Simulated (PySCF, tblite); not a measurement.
# C2H4ClF: bond homolysis, part 3 of 4

tblite 0.8.0 and PySCF 2.14.0. Atoms count from 0.

## Step 22: Geometry optimisation with GFN2-xTB

This step treats C₂H₃ClF radical, labelled `FC[CH]Cl` (the label fixes atoms and charge, not where charge and spin sit).

Job settings and geometry (Å):

```
{"job": {"kind": "relax", "xc": "GFN2-xTB", "basis": "xTB"}, "charge": 0, "multiplicity": 2}
F     -1.480100    -0.994400     0.246000
C     -0.768900     0.160100     0.049800
C      0.714800    -0.238400    -0.068500
Cl     1.678500     1.248900    -0.319200
H     -1.112200     0.672900    -0.819300
H     -0.907300     0.813800     0.933200
H      1.054200    -0.745600     0.816300
```

Standard output:

```text
step      E/eV     max force
  0    -408.17037    2.781
  1    -408.32101    1.622
  2    -408.39186    0.806
  3    -408.41452    0.519
  4    -408.44407    0.478
  5    -408.46209    0.587
  6    -408.47725    0.538
  7    -408.48789    0.393
  8    -408.49863    0.348
  9    -408.50693    0.304
 10    -408.51212    0.211
 11    -408.51453    0.112
 12    -408.51574    0.107
 13    -408.51674    0.093
 14    -408.51750    0.070
 15    -408.51785    0.058
 16    -408.51801    0.047
 17    -408.51818    0.047
 18    -408.51834    0.039
 19    -408.51843    0.021
 20    -408.51845    0.009
```

Hardware: 1 thread of INTEL XEON PLATINUM 8581C at 2.10GHz, shared host.

Step by step:

| step | energy from step 0 (eV) | largest force (eV/Å) |
| --- | --- | --- |
| 0 | 0.0000 | 2.7813 |
| 1 | -0.1506 | 1.6221 |
| 2 | -0.2215 | 0.8059 |
| 3 | -0.2441 | 0.5185 |
| 4 | -0.2737 | 0.4780 |
| 5 | -0.2917 | 0.5868 |
| 6 | -0.3069 | 0.5377 |
| 7 | -0.3175 | 0.3932 |
| 8 | -0.3283 | 0.3480 |
| 9 | -0.3366 | 0.3040 |
| 10 | -0.3417 | 0.2111 |
| 11 | -0.3442 | 0.1115 |
| 12 | -0.3454 | 0.1074 |
| 13 | -0.3464 | 0.0932 |
| 14 | -0.3471 | 0.0699 |
| 15 | -0.3475 | 0.0579 |
| 16 | -0.3476 | 0.0472 |
| 17 | -0.3478 | 0.0468 |
| 18 | -0.3480 | 0.0387 |
| 19 | -0.3481 | 0.0208 |
| 20 | -0.3481 | 0.0090 |

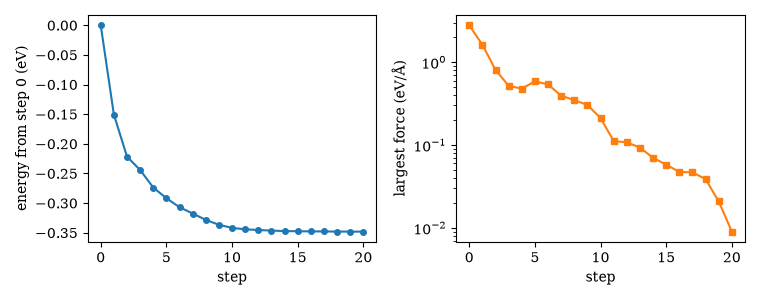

Energy and force, step by step.

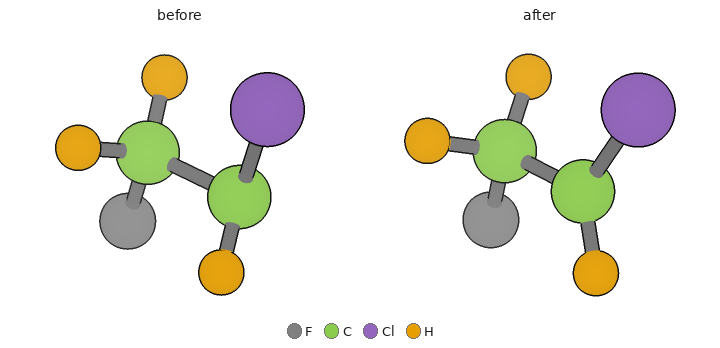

The geometry before (left) and after (right).

Close pairs (by a distance rule), those that changed most:

| bond | before (Å) | after (Å) | change (Å) |
| --- | --- | --- | --- |
| C2–Cl3 | 1.790 | 1.685 | -0.105 |
| C1–C2 | 1.541 | 1.478 | -0.063 |
| C1–H4 | 1.066 | 1.098 | +0.033 |
| C1–H5 | 1.108 | 1.105 | -0.002 |
| C2–H6 | 1.075 | 1.073 | -0.002 |
| F0–C1 | 1.370 | 1.371 | +0.001 |

The final coordinates are the input of the step that follows.

## Step 23: Infrared spectrum with GFN2-xTB

Job settings and geometry (Å):

```
{"job": {"kind": "ir", "xc": "GFN2-xTB", "basis": "xTB"}, "charge": 0, "multiplicity": 2}
F     -1.429240    -0.996092     0.242653
C     -0.759501     0.192939     0.106890
C      0.699392    -0.040160     0.143530
Cl     1.742657     1.159495    -0.413919
H     -1.078138     0.643065    -0.843122
H     -1.114826     0.835039     0.933469
H      1.118748    -0.877002     0.668802
```

Standard output:

```text
mode    cm-1     km/mol
  1      20.8      6.02
  2     201.4     33.78
  3     276.4     27.63
  4     381.4      7.01
  5     842.7      5.63
  6     931.2      3.31
  7    1025.9     93.90
  8    1105.3      6.51
  9    1155.3      1.51
 10    1205.2      8.40
 11    1307.7      0.68
 12    1414.3      7.96
 13    2790.0     13.39
 14    2896.4     16.16
 15    3135.0      0.25
ZPE 111.786  H(298)-E 128.164  G(298)-E 34.547 kJ/mol  S 314.00 J/(mol K)
```

Hardware: 1 thread of INTEL XEON PLATINUM 8581C at 2.10GHz, shared host.

The strongest bands and the atoms that carry them (share of the mass-weighted mode):

| cm⁻¹ | km/mol | atoms |
| --- | --- | --- |
| 201 | 33.8 | H6 52 %, C2 23 % |
| 276 | 27.6 | C2 30 %, H6 27 %, C1 14 %, Cl3 11 % |
| 381 | 7.0 | F0 49 %, Cl3 33 %, C1 12 % |
| 1026 | 93.9 | C1 51 %, F0 38 % |
| 1205 | 8.4 | H5 46 %, C2 27 %, H6 21 % |
| 1414 | 8.0 | H4 48 %, H5 45 % |
| 2790 | 13.4 | H5 91 % |
| 2896 | 16.2 | H4 92 % |

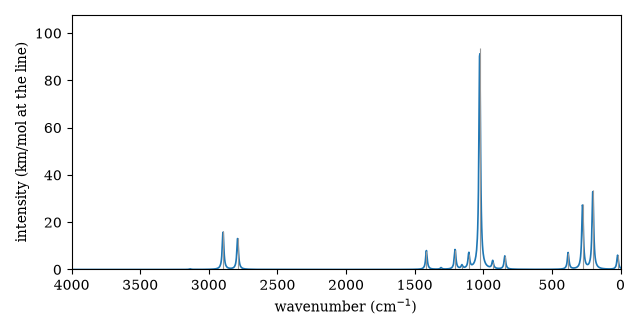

The infrared spectrum from these modes, unscaled. Lines are broadened to a width of 14 cm⁻¹ (Lorentzian).

## Step 24: Geometry optimisation at PBE0-D3(BJ)/def2-SVP

This step treats C2H3ClF radical, labelled `FC[CH]Cl` (the label fixes atoms and charge, not where charge and spin sit).

Settings changed since step 23:

```diff
@@ -1,2 +1,2 @@
-{"job": {"kind": "ir", "xc": "GFN2-xTB", "basis": "xTB"}, "charge": 0, "multiplicity": 2}
+{"job": {"xc": "PBE0", "basis": "def2-SVP", "d3": "d3bj", "grid": 1, "kind": "geom"}, "charge": 0, "multiplicity": 2}
 F     -1.429240    -0.996092     0.242653
```

Standard output:

```text
step   0  E = -637.37252863  max force = 0.009904
step   1  E = -637.37355998  max force = 0.001566
step   2  E = -637.37355047  max force = 0.001892
step   3  E = -637.37361482  max force = 0.000461
step   4  E = -637.37362042  max force = 0.000291
optimisation converged
```

It took 10 s on 1 thread of INTEL XEON PLATINUM 8581C at 2.10GHz, shared host.

Along the way:

| step | energy from step 0 (eV) | largest force component (eV/Å) |
| --- | --- | --- |
| 0 | 0.0000 | 0.5093 |
| 1 | -0.0281 | 0.0805 |
| 2 | -0.0278 | 0.0973 |
| 3 | -0.0296 | 0.0237 |
| 4 | -0.0297 | 0.0150 |

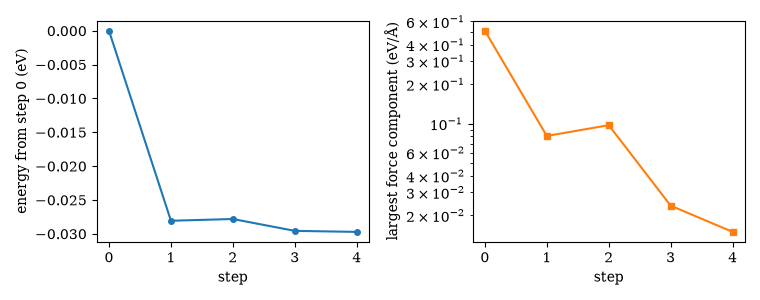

Energy and force, step by step.

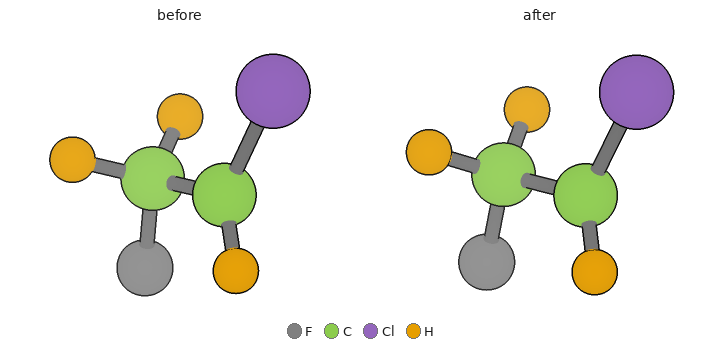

Before and after, at one scale.

Close pairs (by a distance rule), those that changed most:

| bond | before (Å) | after (Å) | change (Å) |
| --- | --- | --- | --- |
| C2–Cl3 | 1.685 | 1.704 | +0.019 |
| C2–H6 | 1.073 | 1.092 | +0.019 |
| C1–H4 | 1.098 | 1.106 | +0.007 |
| C1–C2 | 1.478 | 1.483 | +0.005 |
| C1–H5 | 1.105 | 1.110 | +0.005 |
| F0–C1 | 1.371 | 1.367 | -0.004 |

The final coordinates are the input of the step that follows.

| at the end point | value |
| --- | --- |
| point group (found at 0.08 Å tolerance) | C1 |
| rotational constants (GHz, main isotopes) | 37.078, 2.422, 2.319 |
| dipole moment (D) | 0.89 |
| ⟨S²⟩ | 0.755 |

## Step 25: Harmonic vibrations (C₂H₃ClF radical, FC[CH]Cl): PBE0-D3(BJ)/def2-SVP

Job settings and geometry (Å):

```
{"job": {"xc": "PBE0", "basis": "def2-SVP", "d3": "d3bj", "grid": 2, "kind": "hessian"}, "charge": 0, "multiplicity": 2}
F     -1.508714    -0.904045     0.354633
C     -0.766515     0.224670     0.145282
C      0.668773    -0.133897     0.037380
Cl     1.751696     1.056553    -0.522053
H     -1.105197     0.731510    -0.777367
H     -0.947424     0.922685     0.989771
H      1.094861    -0.962420     0.607655
```

Standard output:

```text
coarse grid: 6744 points
cycle   1  E = -637.2638665259  dE =  3.385e-01  |g| = 3.225e-01  |ddm| = 1.895e+00
cycle   2  E = -637.2364660143  dE =  2.740e-02  |g| = 4.448e-01  |ddm| = 6.196e-01
cycle   3  E = -637.3027053290  dE = -6.624e-02  |g| = 2.753e-02  |ddm| = 3.659e-01
cycle   4  E = -637.3031075921  dE = -4.023e-04  |g| = 9.253e-03  |ddm| = 3.639e-02
cycle   5  E = -637.3031657286  dE = -5.814e-05  |g| = 5.216e-03  |ddm| = 1.475e-02
cycle   6  E = -637.3031821295  dE = -1.640e-05  |g| = 1.650e-03  |ddm| = 7.940e-03
cycle   7  E = -637.3031844753  dE = -2.346e-06  |g| = 5.872e-04  |ddm| = 3.030e-03
final grid: 61888 points
cycle   8  E = -637.3735503293  dE = -1.443e-05  |g| = 3.899e-03  |ddm| = 8.996e-03
cycle   9  E = -637.3735468864  dE =  3.443e-06  |g| = 5.117e-03  |ddm| = 7.058e-03
cycle  10  E = -637.3735568865  dE = -1.000e-05  |g| = 4.599e-04  |ddm| = 3.784e-03
cycle  11  E = -637.3735569738  dE = -8.729e-08  |g| = 7.867e-05  |ddm| = 5.565e-04
cycle  12  E = -637.3735569769  dE = -3.109e-09  |g| = 3.535e-05  |ddm| = 1.026e-04
cycle  13  E = -637.3735569777  dE = -8.511e-10  |g| = 1.329e-05  |ddm| = 5.447e-05
cycle  14  E = -637.3735569778  dE = -1.343e-10  |g| = 6.374e-06  |ddm| = 2.389e-05
cycle  15  E = -637.3735569779  dE = -2.944e-11  |g| = 1.843e-06  |ddm| = 1.097e-05
converged SCF energy = -637.3735569779

mode    cm-1
  1      77.3
  2     244.7
  3     403.3
  4     417.1
  5     879.7
  6     978.5
  7    1122.8
  8    1130.6
  9    1224.0
 10    1264.4
 11    1422.1
 12    1473.0
 13    2992.5
 14    3070.7
 15    3242.3
ZPE 119.285  H(298)-E 134.599  G(298)-E 43.821 kJ/mol  S 304.47 J/(mol K)
```

Wall time 74 s (1 thread of INTEL XEON PLATINUM 8581C at 2.10GHz, shared host); peak memory 1.3 GiB.

Zero-point energy 119.28 kJ/mol (xTB gave 111.79).

## Step 26: Single point (C₂H₃ClF radical, FC[CH]Cl): M06-2X/def2-TZVP

Geometry: PBE0-D3(BJ)/def2-SVP.

Settings changed since step 25:

```diff
@@ -1,2 +1,2 @@
-{"job": {"xc": "PBE0", "basis": "def2-SVP", "d3": "d3bj", "grid": 2, "kind": "hessian"}, "charge": 0, "multiplicity": 2}
+{"job": {"kind": "sp", "xc": "M06-2X", "basis": "def2-TZVP", "grid": 3}, "charge": 0, "multiplicity": 2}
 F     -1.508714    -0.904045     0.354633
```

Standard output:

```text
coarse grid: 29392 points
cycle   1  E = -637.9389315361  dE =  4.588e-01  |g| = 3.377e-01  |ddm| = 1.408e+00
cycle   2  E = -637.9339567127  dE =  4.975e-03  |g| = 4.034e-01  |ddm| = 4.143e-01
cycle   3  E = -637.9871563760  dE = -5.320e-02  |g| = 2.832e-02  |ddm| = 2.013e-01
cycle   4  E = -637.9877661996  dE = -6.098e-04  |g| = 1.107e-02  |ddm| = 3.255e-02
cycle   5  E = -637.9878986957  dE = -1.325e-04  |g| = 5.341e-03  |ddm| = 1.615e-02
cycle   6  E = -637.9879284538  dE = -2.976e-05  |g| = 2.038e-03  |ddm| = 7.238e-03
cycle   7  E = -637.9879339342  dE = -5.480e-06  |g| = 6.599e-04  |ddm| = 3.977e-03
final grid: 90808 points
cycle   8  E = -637.9890337927  dE = -8.521e-06  |g| = 2.088e-03  |ddm| = 7.708e-03
cycle   9  E = -637.9890339674  dE = -1.747e-07  |g| = 1.947e-03  |ddm| = 2.473e-03
cycle  10  E = -637.9890353285  dE = -1.361e-06  |g| = 2.806e-04  |ddm| = 1.255e-03
cycle  11  E = -637.9890353678  dE = -3.921e-08  |g| = 9.000e-05  |ddm| = 2.269e-04
cycle  12  E = -637.9890353761  dE = -8.360e-09  |g| = 3.179e-05  |ddm| = 1.608e-04
converged SCF energy = -637.9890353761
```

Run time: 11 s. Hardware: 1 thread of INTEL XEON PLATINUM 8581C at 2.10GHz, shared host; peak memory 0.68 GiB.

## Step 27: Relaxing the molecule with GFN2-xTB

This step treats C₂H₃ClF radical, labelled `F[CH]CCl` (the label fixes atoms and charge, not where charge and spin sit).

Job settings and geometry (Å):

```
{"job": {"kind": "relax", "xc": "GFN2-xTB", "basis": "xTB"}, "charge": 0, "multiplicity": 2}
F     -1.480100    -0.994400     0.246000
C     -0.768900     0.160100     0.049800
C      0.714800    -0.238400    -0.068500
Cl     1.678500     1.248900    -0.319200
H     -0.899500     0.811700     0.953400
H      0.834100    -0.886000    -0.950800
H      1.054200    -0.745600     0.816300
```

Standard output:

```text
step      E/eV     max force
  0    -407.95003    2.909
  1    -408.10786    1.648
  2    -408.17452    0.606
  3    -408.19913    0.551
  4    -408.22337    0.553
  5    -408.23547    0.631
  6    -408.25143    0.525
  7    -408.26366    0.312
  8    -408.27371    0.344
  9    -408.28101    0.270
 10    -408.28552    0.196
 11    -408.28760    0.121
 12    -408.28885    0.111
 13    -408.29045    0.136
 14    -408.29247    0.204
 15    -408.29445    0.181
 16    -408.29619    0.105
 17    -408.29882    0.188
 18    -408.28902    0.735
 19    -408.30218    0.298
 20    -408.30539    0.176
 21    -408.31039    0.227
 22    -408.30845    0.566
 23    -408.31689    0.136
 24    -408.31869    0.111
 25    -408.32138    0.133
 26    -408.32271    0.127
 27    -408.32725    0.203
 28    -408.33099    0.233
 29    -408.33667    0.249
 30    -408.34469    0.397
 31    -408.35623    0.502
 32    -408.37739    0.579
 33    -408.39530    0.540
 34    -408.40775    0.644
 35    -408.42503    0.352
 36    -408.41411    1.331
 37    -408.44614    0.313
 38    -408.45070    0.268
 39    -408.45729    0.259
 40    -408.46116    0.179
 41    -408.46372    0.124
 42    -408.46437    0.072
 43    -408.46506    0.073
 44    -408.46559    0.060
 45    -408.46602    0.052
 46    -408.46633    0.050
 47    -408.46662    0.036
 48    -408.46681    0.031
 49    -408.46691    0.025
 50    -408.46696    0.019
 51    -408.46699    0.018
 52    -408.46703    0.018
 53    -408.46705    0.015
 54    -408.46708    0.013
 55    -408.46709    0.009
```

Hardware: 1 thread of INTEL XEON PLATINUM 8581C at 2.10GHz, shared host.

The steps of the relaxation: (not every step is listed)

| step | energy from step 0 (eV) | largest force (eV/Å) |
| --- | --- | --- |
| 0 | 0.0000 | 2.9086 |
| 1 | -0.1578 | 1.6482 |
| 2 | -0.2245 | 0.6060 |
| 3 | -0.2491 | 0.5514 |
| 4 | -0.2733 | 0.5527 |
| 5 | -0.2854 | 0.6310 |
| 6 | -0.3014 | 0.5254 |
| 7 | -0.3136 | 0.3119 |
| 8 | -0.3237 | 0.3439 |
| 12 | -0.3388 | 0.1114 |
| 16 | -0.3462 | 0.1052 |
| 20 | -0.3554 | 0.1761 |
| 24 | -0.3687 | 0.1107 |
| 28 | -0.3810 | 0.2334 |
| 32 | -0.4274 | 0.5794 |
| 36 | -0.4641 | 1.3313 |
| 40 | -0.5111 | 0.1793 |
| 44 | -0.5156 | 0.0600 |
| 48 | -0.5168 | 0.0311 |
| 50 | -0.5169 | 0.0189 |
| 51 | -0.5170 | 0.0177 |
| 52 | -0.5170 | 0.0177 |
| 53 | -0.5170 | 0.0147 |
| 54 | -0.5170 | 0.0127 |
| 55 | -0.5171 | 0.0094 |

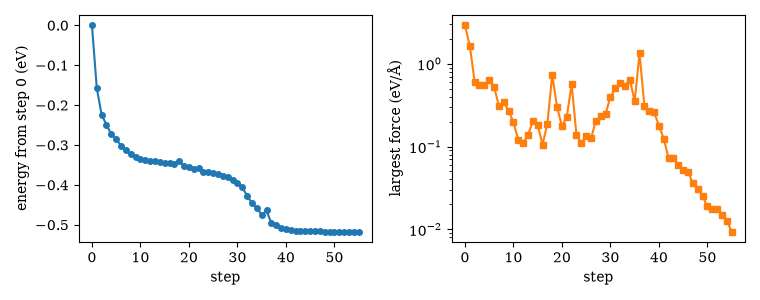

Energy and force, step by step.

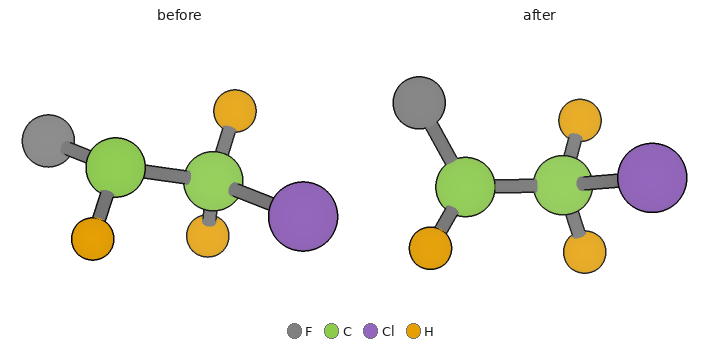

Before and after, at one scale.

Distances of close pairs at the start and the end, largest changes first:

| bond | before (Å) | after (Å) | change (Å) |
| --- | --- | --- | --- |
| C2–Cl3 | 1.790 | 1.907 | +0.117 |
| C1–C2 | 1.541 | 1.426 | -0.115 |
| C1–H4 | 1.122 | 1.076 | -0.045 |
| F0–C1 | 1.370 | 1.336 | -0.034 |
| C2–H5 | 1.101 | 1.086 | -0.015 |
| C2–H6 | 1.075 | 1.084 | +0.009 |

The next job starts from the end point, and lists it.

## Step 28: Vibrational analysis with GFN2-xTB

Job settings and geometry (Å):

```
{"job": {"kind": "ir", "xc": "GFN2-xTB", "basis": "xTB"}, "charge": 0, "multiplicity": 2}
F     -1.609513    -0.363954    -0.455040
C     -0.643902    -0.101978     0.430738
C      0.713693    -0.332673     0.061633
Cl     1.440608     1.217587    -0.778321
H     -0.974067     0.504006     1.256780
H      0.830836    -1.098901    -0.698607
H      1.375517    -0.467857     0.909789
```

Standard output:

```text
mode    cm-1     km/mol
  1     110.3      2.01
  2     259.2     14.84
  3     416.7      2.24
  4     439.9     21.10
  5     536.3     36.93
  6     869.0     21.90
  7    1028.1     33.88
  8    1121.5     15.49
  9    1147.0     25.03
 10    1189.7     15.40
 11    1315.4     64.83
 12    1406.4     30.02
 13    3020.5      4.33
 14    3045.0      0.31
 15    3117.2      6.82
ZPE 113.779  H(298)-E 129.277  G(298)-E 37.836 kJ/mol  S 306.69 J/(mol K)
```

Which atoms move in the most intense modes:

| cm⁻¹ | km/mol | atoms |
| --- | --- | --- |
| 440 | 21.1 | C2 60 %, Cl3 16 % |
| 536 | 36.9 | H4 50 %, C1 43 % |
| 869 | 21.9 | H6 34 %, C2 33 %, H5 17 %, F0 12 % |
| 1028 | 33.9 | H5 32 %, H6 21 %, C1 16 %, C2 14 % |
| 1122 | 15.5 | H6 67 %, C2 12 % |
| 1147 | 25.0 | H5 48 %, C1 19 %, H4 17 % |
| 1315 | 64.8 | C1 49 %, H6 20 %, H4 14 % |
| 1406 | 30.0 | H5 34 %, H6 28 %, C2 20 %, C1 13 % |

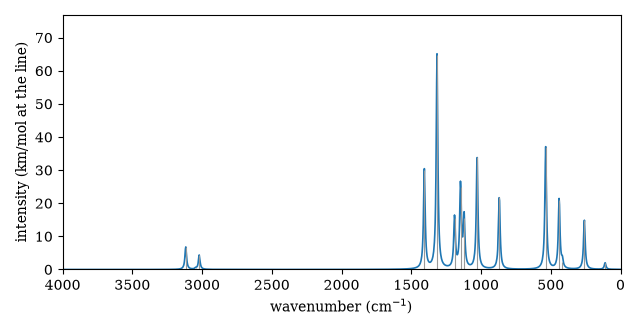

The infrared spectrum from these modes, unscaled. Lines are broadened to a width of 14 cm⁻¹ (Lorentzian).

## Step 29: Optimising the geometry at PBE0-D3(BJ)/def2-SVP

This step treats C₂H₃ClF radical, labelled `F[CH]CCl` (the label fixes atoms and charge, not where charge and spin sit).

Settings changed since step 28:

```diff
@@ -1,2 +1,2 @@
-{"job": {"kind": "ir", "xc": "GFN2-xTB", "basis": "xTB"}, "charge": 0, "multiplicity": 2}
+{"job": {"xc": "PBE0", "basis": "def2-SVP", "d3": "d3bj", "grid": 1, "kind": "geom"}, "charge": 0, "multiplicity": 2}
 F     -1.609513    -0.363954    -0.455040
```

Standard output:

```text
step   0  E = -637.37388036  max force = 0.017334
step   1  E = -637.37473404  max force = 0.011378
step   2  E = -637.37493604  max force = 0.008734
step   3  E = -637.37585094  max force = 0.004291
step   4  E = -637.37594334  max force = 0.002017
step   5  E = -637.37598320  max force = 0.000841
step   6  E = -637.37598919  max force = 0.000327
optimisation converged
```

Wall time 14 s (1 thread of INTEL XEON PLATINUM 8581C at 2.10GHz, shared host).

Along the way:

| step | energy from step 0 (eV) | largest force component (eV/Å) |
| --- | --- | --- |
| 0 | 0.0000 | 0.8914 |
| 1 | -0.0232 | 0.5851 |
| 2 | -0.0287 | 0.4491 |
| 3 | -0.0536 | 0.2207 |
| 4 | -0.0561 | 0.1037 |
| 5 | -0.0572 | 0.0432 |
| 6 | -0.0574 | 0.0168 |

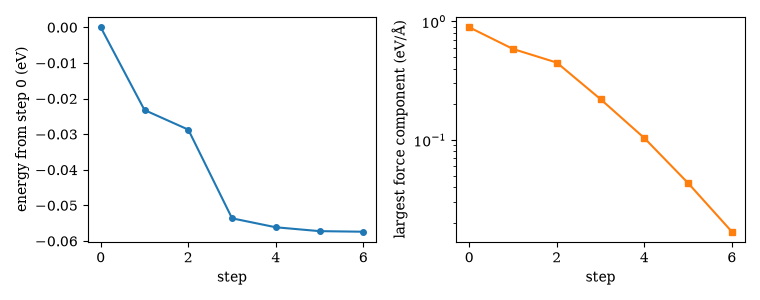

Energy and largest force along the relaxation.

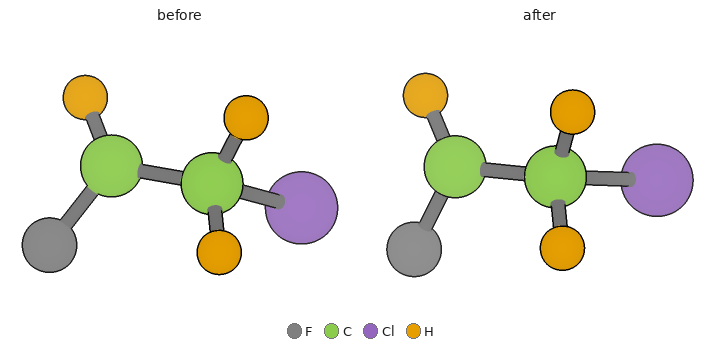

The geometry before (left) and after (right).

Close pairs (by a distance rule), those that changed most:

| bond | before (Å) | after (Å) | change (Å) |
| --- | --- | --- | --- |
| C2–Cl3 | 1.907 | 1.836 | -0.071 |
| C1–C2 | 1.426 | 1.456 | +0.030 |
| C1–H4 | 1.076 | 1.094 | +0.018 |
| C2–H6 | 1.084 | 1.097 | +0.013 |
| C2–H5 | 1.086 | 1.098 | +0.012 |
| F0–C1 | 1.336 | 1.325 | -0.011 |

The final coordinates are the input of the step that follows.

| at the end point | value |
| --- | --- |
| point group (found at 0.08 Å tolerance) | C1 |
| rotational constants (GHz, main isotopes) | 15.993, 3.060, 2.777 |
| dipole moment (D) | 2.03 |
| ⟨S²⟩ | 0.755 |

[end of part 3 of 4]

Hardware used for the timed runs behind this: one thread of various Arm Neoverse and Intel Xeon processors. The machines were shared with other jobs.
